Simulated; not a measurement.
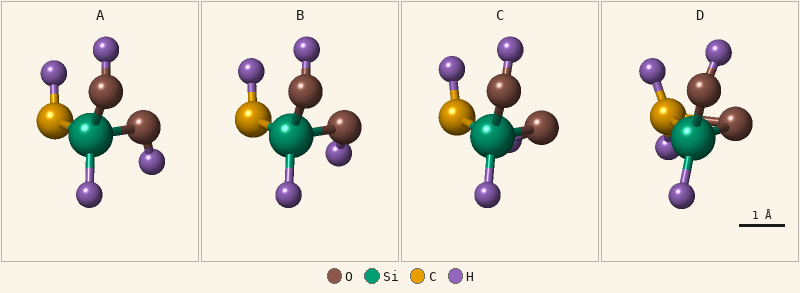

4 geometries from a converged minimum-energy path of CH₄O₂Si, shuffled. The picture is a ball-and-stick view, seen from a free direction.

Computed with an electronic-structure code, RKS B3LYP/def2-SVP. Set-up: 7 movable images; climbing image; force threshold 0.05 eV/Å; iteration limit 60; starting path through a guess of the saddle point.

Which frame is the transition state?

Answer. C. In order along the path, whose images run from 0 to 8: D (image 2, +0.34 eV), C (image 5, +2.89 eV), B (image 7, +2.53 eV), A (image 8, +2.48 eV). A hydrogen atom shifts from one atom to another. Breaking: C–H (1.10 → 2.40 Å). Forming: H–O (2.18 → 0.97 Å).

Of two timed runs behind this, the shorter took 85 s of wall time and the longer 2.8 min, on one thread of Arm Neoverse V1. The hosts were shared, so the times are rough. The program was a development build.
